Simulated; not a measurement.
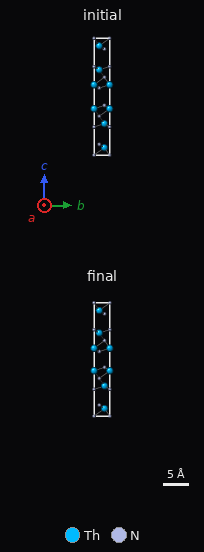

The structure of solid Th2N3 (built on the Bi2Te3 type) before (top) and after (bottom) a relaxation, at one scale.

A ball-and-stick model of the conventional cell (3 times the calculation's cell), seen along the a axis. Lengths and directions refer to the drawn axes.

Case: volume 18.630 Å^3/atom.

Computed with DFT PBEsol, scalar-relativistic, plane waves, PAW. Settings: plane-wave cutoff 420 eV; k-point mesh 10 × 10 × 10; occupations gaussian; smearing width 0.05 eV; no spin polarisation; cell relaxed at fixed volume; force threshold 0.04 eV/Å; at most 40 steps.

Describe what moved and what it gained.

The largest moves relative to the cell, 0.12 Å, are those of N atoms. Largest moves by element: N 0.12 Å, Th 0.07 Å. The drawn cell changes at constant volume: a = b 3.674 → 3.730 Å (+1.5 %), c 23.911 → 23.197 Å (−3.0 %). Among the contacts that change: N–Th 2.616 → 2.658 Å, N–Th 2.224 → 2.261 Å. The space group stays R-3m (No. 166). Over 4 accepted moves (5 points after the start) the energy falls by 21.8 meV per atom. The largest force component goes from 0.44 to 0.011 eV/Å. Pressure: 7.25 GPa at the start and 0.18 GPa at the end. The SCF was repeated once at an unchanged geometry on a basis and grid sized afresh for the cell, which shifted the energy by 0.3 meV per atom at most.

The PBEsol fixed-volume relaxation behind this (5 atoms in its input) took 35 s of wall time on 4 threads (processor not recorded). The program was a development build.
